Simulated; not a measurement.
# Ionisation energy of 1T-MgCl₂ bilayer

1T-MgCl₂ bilayer between vacuum on both sides (PBE-D3(BJ), 18 × 18 k-points in the plane). The curve is the electrostatic potential energy of an electron, averaged over planes parallel to the surface; zero is the valence edge.

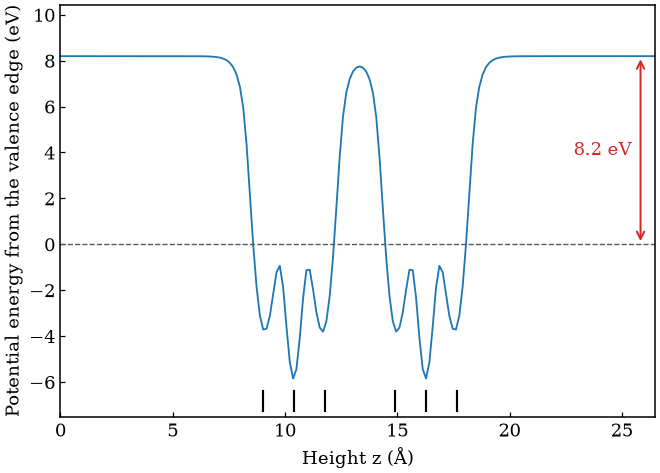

Away from the layers the potential is flat, and its height above the valence edge is the ionisation energy: 8.2 eV on both faces. The ticks at the foot mark the six atomic layers, 8.6 Å from the first to the last. Near the atoms the curve depends on how their cores are smoothed; only its flat parts count here. PBE puts the valence edge too high as a rule, so measured ionisation energies tend to be larger.

Unless a measurement is named, the values are calculated.

The run (SCF, bands and DOS, PBE-D3(BJ), MgCl2, 6 atoms, k-mesh 18×18×1, cutoff 420 eV) took 49 s on 2 threads of Arm Neoverse N1, shared host.
